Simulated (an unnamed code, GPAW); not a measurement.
## The basis that the transmission of a C chain with one Mg atom in line needs

Aim: T(E), conductance and thermopower of a C chain with one Mg atom in line, and what cheaper settings cost in accuracy.

Calculated with GPAW 26.7.0 and the unnamed code; unnamed-code plane waves; Landauer transmission by layers, zero bias, in the first sound run; inputs show where later runs differ.

## Step 1: Set-up

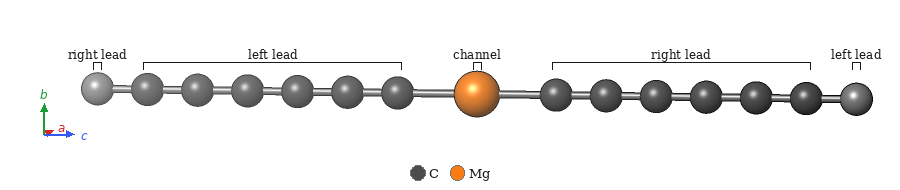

The cell as given, from the side, with the c axis across the page (carbon dark grey, magnesium orange). Some periodic images of atoms are drawn too.

The cell holds 13 atoms: 12 C and 1 Mg. Cell: a = 9.000 Å, b = 9.000 Å, c = 18.137 Å, α = 90.0°, β = 90.0°, γ = 90.0°. Regions: left lead, 6 atoms (6 C); channel, 1 atom (1 Mg); right lead, 6 atoms (6 C). Vacuum lies along a and b. The structure is stacked along c, and the current runs across the ab planes.

## Step 2: Plane-wave reference (PBE)

A plane-wave run comes first: its basis does not favour the atoms, so it serves as the reference for the orbital bases.

File input.yaml:

```yaml
crystal:
  lattice:
    - [9.0, 0.0, 0.0]
    - [0.0, 9.0, 0.0]
    - [0.0, 0.0, 18.1368]
  atoms:
    - { symbol: C, position: [0.5, 0.5, 0.0352873715] }
    - { symbol: C, position: [0.5, 0.5, 0.1058621146] }
    - { symbol: C, position: [0.5, 0.5, 0.1764368577] }
    - { symbol: C, position: [0.5, 0.5, 0.2470116007] }
    - { symbol: C, position: [0.5, 0.5, 0.3175863438] }
    - { symbol: C, position: [0.5, 0.5, 0.3881610869] }
    - { symbol: Mg, position: [0.5, 0.5, 0.5] }
    - { symbol: C, position: [0.5, 0.5, 0.6118389131] }
    - { symbol: C, position: [0.5, 0.5, 0.6824136562] }
    - { symbol: C, position: [0.5, 0.5, 0.7529883993] }
    - { symbol: C, position: [0.5, 0.5, 0.8235631423] }
    - { symbol: C, position: [0.5, 0.5, 0.8941378854] }
    - { symbol: C, position: [0.5, 0.5, 0.9647126285] }
kpoints:
  mp_grid: { grid: [1, 1, 4] }
hamiltonian:
  xc: pbe
scf:
  occupations: { method: fermi_dirac, width: 0.1 }
output:
  transmission:
    leads: [[0, 1]]
    e_range: [-2, 2]
    de: 0.05
    kmesh: [1, 1]
    reduced_basis: true
  write_potential: true
  write_density: true
  volumetric_format: npy
  elf: true
```

Command:

```console
$ dft run input.yaml --threads 2 --pin off --max-ram 4096MiB --backend cpu --events-out ev --progress --plain --runs-dir out
```

Numbers of over 12 decimals in the logs are rounded to 6 here.

The program printed:

```text
Engine: dft, x86_64-unknown-linux-gnu
Pseudopotentials: kind: paw
Pseudopotential: C, paw, valence charge 4, recommended cutoff 420 eV (normal), C.paw
Pseudopotential: Mg, paw, valence charge 10, recommended cutoff 420 eV (normal), Mg.paw
Functional definition: PBE
  parameter kappa = 0.804
  parameter beta = 0.066725
  exchange = pbe_x(kappa = kappa, mu = beta*pi^2/3)
  correlation = pbe_c(beta = beta)
Crystal: 13 atoms, lattice volume = 1469.081 Å³
Basis set: ecut = 420 eV, 28665 PW (Γ)
Bands: 42, of which v1, the nominal top of the filled ones, is band 29 counted from 1 (28 counted from 0)
Symmetry: 16 space group operations
Space group: P4/mmm (ITA 123), of the structure as read, at distance tolerance 1.1e-4 Å
k-points: 3 of 4
Non-local potential: C, projectors of the file, l = 0: 2, l = 1: 2, l = 2: 1
Non-local potential: Mg, projectors of the file, l = 0: 3, l = 1: 2, l = 2: 1
PAW form: soft (Blöchl's): semilocal exchange-correlation on the pseudo side does not see the compensation charge
PAW one-centre angular grid: C, 110 points (default); XC on 64 Gauss nodes
PAW one-centre angular grid: Mg, 110 points (default); XC on 64 Gauss nodes
Initial density: superposition of atomic densities (neutral atoms: chi_scale 0, normalization atom), corrected by the library's trained network
Initial wavefunctions: pseudopotential atomic-orbital guess
Functional: x = pbe(κ = 0.804, μ = 0.219515), c = pbe(β = 0.066725)
SCF iter   1: F=—  HF=-4921.811899 eV  |F-HF|=—  |Δ(HF+E_count)|=         —  Δρ=4.04e-3  dr2=6.95e-1  ethr=1.77e-3  ⟨swp⟩=15.3  Hψ=867  notcnv=0  defer=4
preconditioner: auto → Resta (q_TF=auto, 1.592 Å⁻¹)  ε∞=1.4  [insulator: Δε(μ)=1.385 eV  Ē_g=9.379 eV  σ=0.100 eV  W_gap=1.00  n_scr=100 (ndim 8)  ℏωp=6.1 eV  f_vac=0.784  D(μ)=0.05/eV (n_scr^D=0)  ε∞_Penn≈1.4  vacuum switching on, ρ_ref=6.4e-3 e/Å³]
SCF iter   2: F=—  HF=-4922.036410 eV  |F-HF|=—  |Δ(HF+E_count)|=   2.25e-1  Δρ=7.26e-3  dr2=2.86e0  ethr=1.20e-3  ⟨swp⟩=3.7  Hψ=248  notcnv=0  defer=12  recentre
SCF iter   3: F=—  HF=-4921.725589 eV  |F-HF|=—  |Δ(HF+E_count)|=   3.11e-1  Δρ=2.25e-3  dr2=1.83e-1  ethr=1.20e-3  ⟨swp⟩=3.7  Hψ=250  notcnv=0  defer=7
SCF iter   4: F=—  HF=-4921.711711 eV  |F-HF|=—  |Δ(HF+E_count)|=   1.39e-2  Δρ=6.62e-4  dr2=5.35e-3  ethr=3.16e-4  ⟨swp⟩=3.0  Hψ=227  notcnv=0  defer=8
SCF iter   5: F=—  HF=-4921.714440 eV  |F-HF|=—  |Δ(HF+E_count)|=   2.73e-3  Δρ=3.15e-4  dr2=1.65e-3  ethr=9.23e-6  ⟨swp⟩=2.0  Hψ=181  notcnv=0  defer=8
SCF iter   6: F=—  HF=-4921.715604 eV  |F-HF|=—  |Δ(HF+E_count)|=   1.16e-3  Δρ=9.35e-5  dr2=1.72e-4  ethr=2.85e-6  ⟨swp⟩=3.3  Hψ=221  notcnv=0  defer=8
SCF iter   7: F=—  HF=-4921.715689 eV  |F-HF|=—  |Δ(HF+E_count)|=   8.56e-5  Δρ=3.60e-5  dr2=1.98e-5  ethr=2.97e-7  ⟨swp⟩=2.0  Hψ=166  notcnv=0  defer=8
SCF iter   8: F=—  HF=-4921.715734 eV  |F-HF|=—  |Δ(HF+E_count)|=   4.44e-5  Δρ=1.35e-5  dr2=3.09e-6  ethr=3.42e-8  ⟨swp⟩=2.0  Hψ=213  notcnv=0  defer=8
SCF iter   9: F=—  HF=-4921.715733 eV  |F-HF|=—  |Δ(HF+E_count)|=   8.07e-7  Δρ=5.50e-6  dr2=2.52e-7  ethr=5.33e-9  ⟨swp⟩=2.0  Hψ=186  notcnv=0  defer=8
SCF iter  10: F=-4921.715735 eV  HF=-4921.715734 eV  |F-HF|=9.26e-7  |Δ(HF+E_count)|=   1.10e-6  Δρ=2.53e-6  dr2=6.89e-8  ethr=1.72e-10  ⟨swp⟩=19.0  Hψ=556  notcnv=0
SCF 1 converged in 10 iterations: F = -4921.715735 eV  dr2 = 6.89e-8
  greatest PAW one-centre occupation: 1.000 electrons in one spin orbital (limit 2), on the Mg atom at site 6 (counted from 0), in its partial waves of l = 1
transmission: 23 of 138 steps passed
transmission: 46 of 138 steps passed
[...]
transmission: 138 of 138 steps passed
WARN: The output density's exchange-correlation potential varies sharply where the density is thin. Do not read a vacuum level from v_tot or v_xc, or from such a field of the output density. On a cell that repeats whose density bears no net charge and no dipole along the vacuum's axis use v_es (v_loc + v_h of the components); under efield.dipole_correction with no amplitude use v_es + v_field, which holds any externa [...]
SCF converged after 10 iterations
Free energy (F): -4921.715735 eV
Harris-Foulkes:  -4921.715734 eV  (|F-HF|=9.26e-7)
Internal energy: -4921.710040 eV  (E = F + TS)
E sigma→0 (E₀):  -4921.712888 eV
Entropy (-TS):   -0.005695 eV (-0.438 meV/atom)
Fermi energy:    -3.757291 eV
--- Per-component energies (eV) ---
  E_band       = -1016.721030
  E_kinetic    = 1130.605414
  E_local      = -9070.824521  (includes V_loc(G=0)·N_el)
  E_nonlocal   = 431.011395
  E_hartree    = 3664.010628
  E_xc         = -588.096442
  E_vxc        = -726.749726  (∫ρ·V_xc dr)
  E_paw        = -1484.135656  (= ΣΔE_a)
  E_vpaw       = -108.784576  (= ΣTr[D̂ρ^β])
  E_aug_tail   = 0.000091  (compensation charges beyond the density's cutoff)
  E_ewald      = 995.719052
  E_smearing   = -0.005695  (= −TS)
  E_closure    = 0.000000  (closes the sum)
  Σ components = -4921.715735   (vs F -4921.715735, Δ=0.00e0)
--- Band table (eV) ---
  k-point 0: bands = [... 25 lower, -5.8152, -5.8152, -4.4164, -4.4164, -3.1305, -3.1305, -1.1677, -1.1677, ... 9 higher]
  k-point 1: bands = [... 25 lower, -5.7955, -5.7955, -4.4640, -4.4640, -3.0353, -3.0353, -1.4337, -1.4337, ... 9 higher]
  k-point 2: bands = [... 25 lower, -5.7752, -5.7752, -4.5092, -4.5092, -2.9313, -2.9313, -1.6353, -1.6353, ... 9 higher]
--- Transmission ---
  basis      : 717 plane waves across, 23 finite elements along
  points     : 1, standing for a mesh of 1 x 1
  energies   : 81 from -2.000000 to 2.000000 eV about the Fermi level, 0.050000 eV apart; the leads are filled to 0.000000 eV, and channels, transmission and decay are at 0.000000 eV
  crystal 0  : C1, at the sites [0, 1], period 1.2800 Å, over 15.36 Å; its Hamiltonian steps by up to 16.5 meV
    offset         : up to 0.0000 Å between an atom of the period and one for which it stands
    channels       : 2.000000e0 a spin
    conductance    : none, the energies end too early or step too widely for 300 K: set another output.transmission.e_range or a lower de, or, where they end at an eighth of basis.ecutwfc, a higher one
  junction   : crystal 0 to crystal 0, 0.53 to 17.39 Å
    transmission   : 4.562668e-2 a spin
    error estimate : 5.433138e-6 a spin from the reduction of the transverse basis, at the most 3.904972e-5 at 2.000000 eV
    conductance    : none, the energies end too early or step too widely for 300 K: set another output.transmission.e_range or a lower de, or, where they end at an eighth of basis.ecutwfc, a higher one
```

Elapsed: 42 s, on 2 threads of Intel Xeon Platinum 8175M at 2.50GHz (Skylake/Cascade Lake), shared host; peak memory 1.4 GiB; 67 s of CPU time.

The column dr2 measures how far the density is from self-consistency, as an energy; F and HF (Harris–Foulkes) agree once it is small.

This step gave:

| Item | Value |
| --- | --- |
| free energy | -4921.7157 eV |
| smearing term TS | 0.005695 eV |
| symmetry operations | 16 |
| lead level | 0 eV from the Fermi level |
| transmission at the Fermi level (one spin) | 0.04563 |
| open channels of the lead at the Fermi level (one spin) | 2 |
| step of the potential along the lead | 16.5 meV |
| offset of the lead | 0 Å |

One spin. Transmission, zone mean against energy, zero at the Fermi level:

```tsv
energy (eV)	transmission, zone mean
-2.0000	0.00505
-1.7500	0.00670
-1.5000	0.00900
-1.2500	0.0121
-1.0000	0.0164
-0.7500	0.0218
-0.5000	0.0285
-0.2500	0.0365
0.0000	0.0456
0.2500	0.0561
0.5000	0.0683
0.7500	0.0830
1.0000	0.101
1.2500	0.125
1.5000	0.157
1.7500	0.201
2.0000	0.262
```

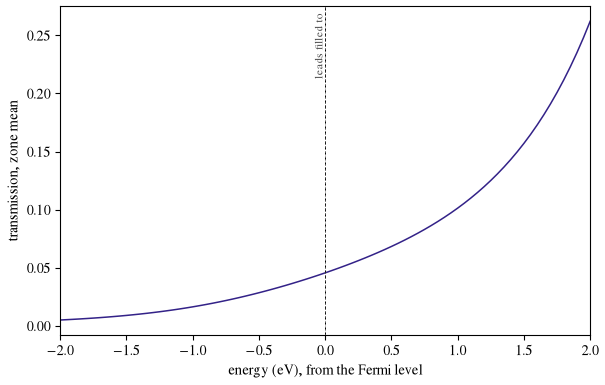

Transmission, zone mean against energy.

One spin. The open channels, zone mean stays at 2 for energy from -2 to 2 eV.

Crystal 0, spin -, k parallel (0, 0); distinct values, listed up to 1.5 1/Å. Im kz of the slowest decaying states against energy, zero at the Fermi level:

```tsv
energy (eV)	decay 1 (Å⁻¹)	decay 2 (Å⁻¹)	decay 3 (Å⁻¹)	decay 4 (Å⁻¹)
-2.000	0.877	1.28	1.44	1.45
-1.500	0.880	1.23	1.40	1.40
-1.000	0.880	1.17	1.35	1.35
-0.500	0.878	1.11	1.30	1.31
0.000	0.873	1.05	1.25	1.25
0.500	0.866	0.986	1.19	1.20
1.000	0.856	0.915	1.14	1.14
1.500	0.839	0.844	1.08	1.08
2.000	0.754	0.829	1.01	1.02
```

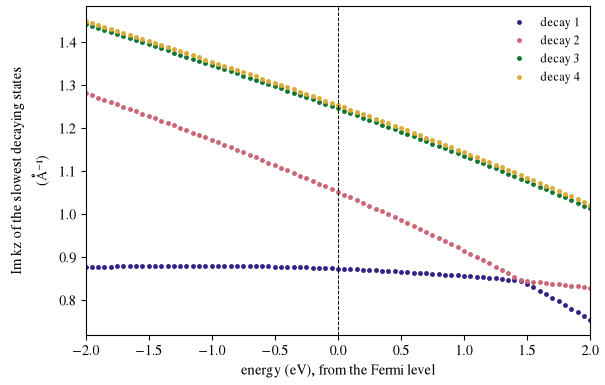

Im kz of the slowest decaying states against energy.

Crystal 0, spin -, k parallel (0, 0). Re kz of states that move upwards, channel 1 = channel 2 against energy, zero at the Fermi level:

```tsv
energy (eV)	Re kz of states that move upwards, channel 1 = channel 2 (Å⁻¹)
-2.000	0.984
-1.500	1.05
-1.000	1.12
-0.500	1.18
0.000	1.24
0.500	1.30
1.000	1.35
1.500	1.40
2.000	1.46
```

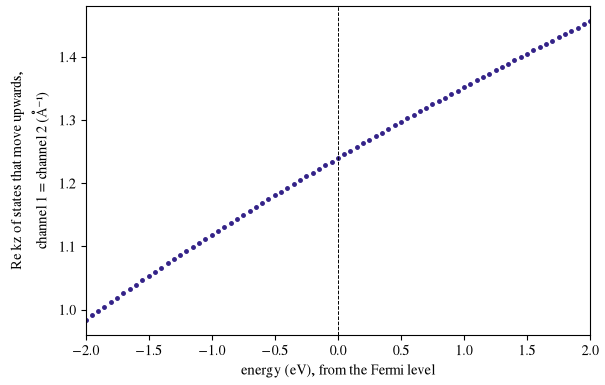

Re kz of states that move upwards, channel 1 = channel 2 against energy.

The electrostatic potential energy of an electron (with the applied field's), less the Fermi level, planar mean oscillates, so the rows of the table below give means over windows of 1.31 Å about each position, cut where the curve ends. Its maxima inside the range that stand out by 2 % of the span (Å: eV): 1.3: 4.53, 2.6: 4.44, 3.8: 4.43, 5.1: 4.30, 6.4: 4.26, 7.7: 3.94, 10.4: 3.94, 11.8: 4.26, 13.1: 4.30, 14.4: 4.43, 15.5: 4.44, 16.8: 4.53. Its minima: 0.6: 3.85, 1.9: 3.83, 3.2: 3.78, 4.5: 3.70, 5.8: 3.63, 7.1: 3.41, 9.1: 1.93, 11.0: 3.41, 12.3: 3.63, 13.6: 3.70, 14.9: 3.78, 16.3: 3.83, 17.6: 3.85.

Table of electrostatic potential energy of an electron (with the applied field's), less the Fermi level, planar mean by z; means over each step:

```tsv
z (Å)	electrostatic potential energy of an electron (with the applied field's), less the Fermi level, planar mean (eV)
0.66	4.18
1.97	4.15
3.28	4.12
4.58	4.03
5.90	3.95
7.21	3.71
8.52	2.87
9.82	3.17
11.13	3.76
12.45	3.95
13.76	4.05
15.06	4.12
16.38	4.16
17.69	4.08
```

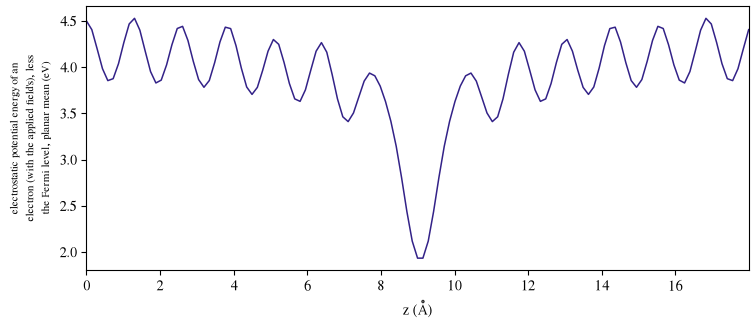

Electrostatic potential energy of an electron (with the applied field's), less the Fermi level, planar mean, plotted against z.

The valence density, planar mean by z:

```tsv
z (Å)	valence density, planar mean (e/Å³)
0	0.0378
2	0.0380
4	0.0396
6	0.0406
8	0.0149
10	0.0120
12	0.0412
14	0.0398
16	0.0384
```

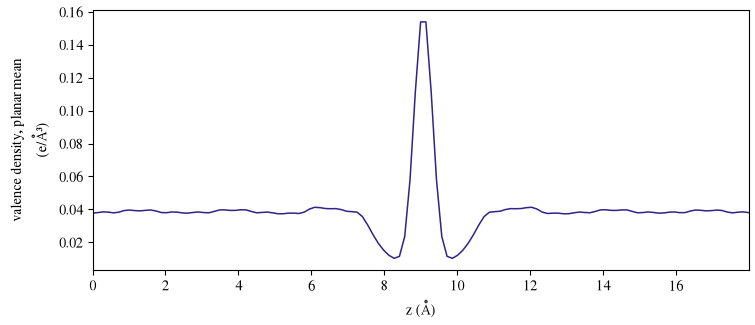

Valence density, planar mean, plotted against z.

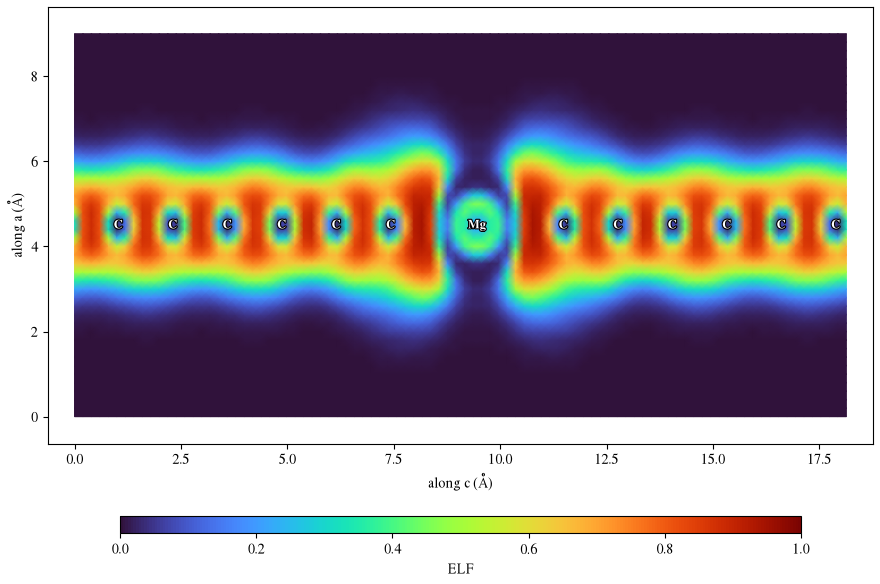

ELF in the ca plane at fractional y = 0.500, with atoms of C and Mg within 0.2 Å of it. It is the smooth field of the valence electrons, not physical close to the nuclei.

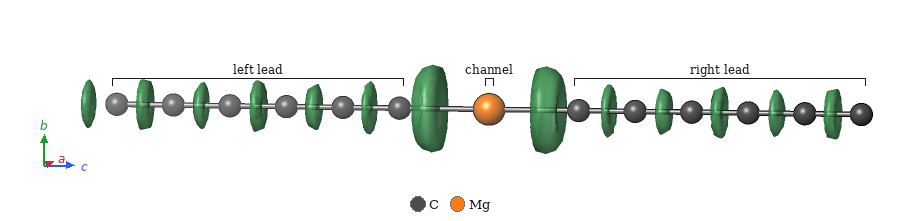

Surface of ELF = 0.85.

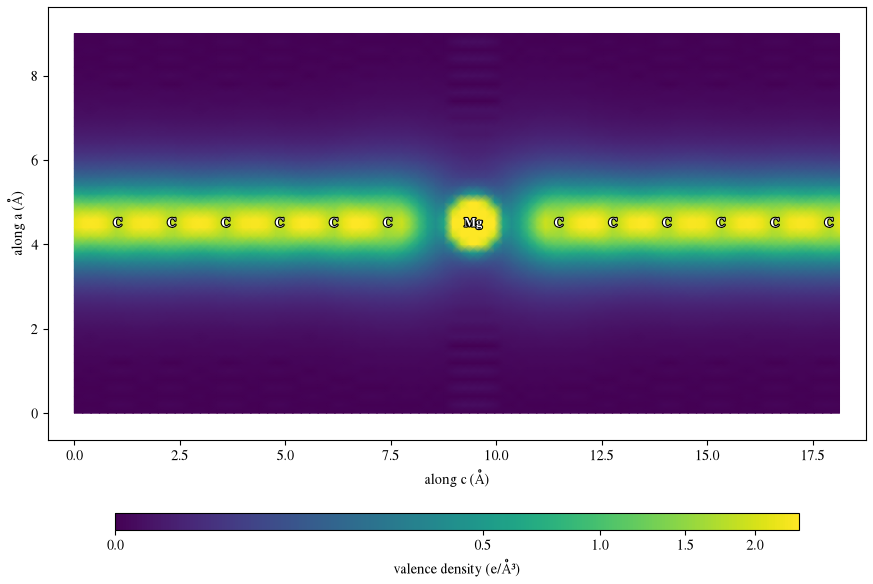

Valence density in the ca plane at fractional y = 0.500, with atoms of C and Mg within 0.2 Å of it. It is the smooth field of the valence electrons, not physical close to the nuclei. The colour scale is stretched toward low values.

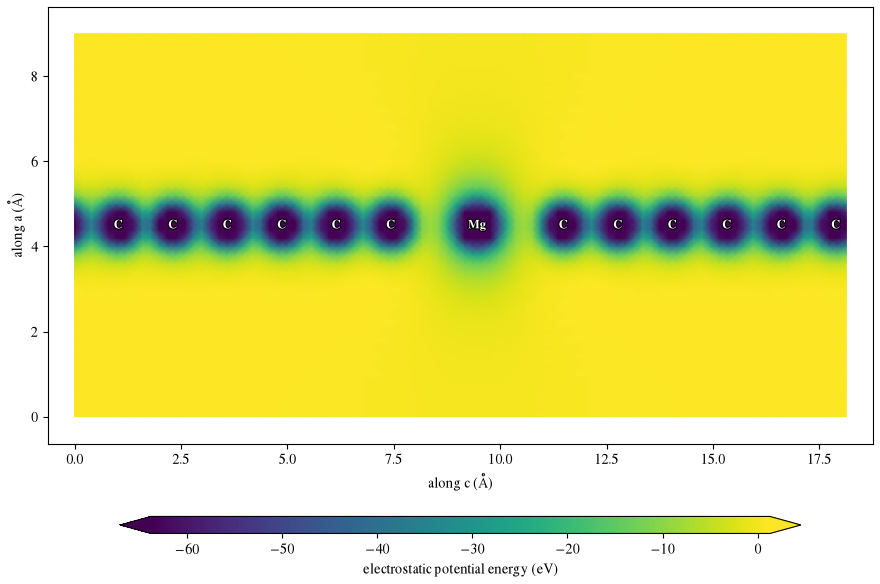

Electrostatic potential energy in the ca plane at fractional y = 0.500, with atoms of C and Mg within 0.2 Å of it. With pseudopotentials it is smooth inside the atoms' cores, unlike the true potential.

T at the Fermi level is 0.0456 of 2 open channels a spin.

(Part 1 of 3 ends here.)

[Logs are printed without paths, hosts, clocks, repeated set-up lines and the standing remarks that a program may print on its own settings, such as how far it seeks lower states.]

[Hosts, paths, dates, database ids (printed as entryN), source tags and the programs' standing remarks are cut or masked in the printed files.]
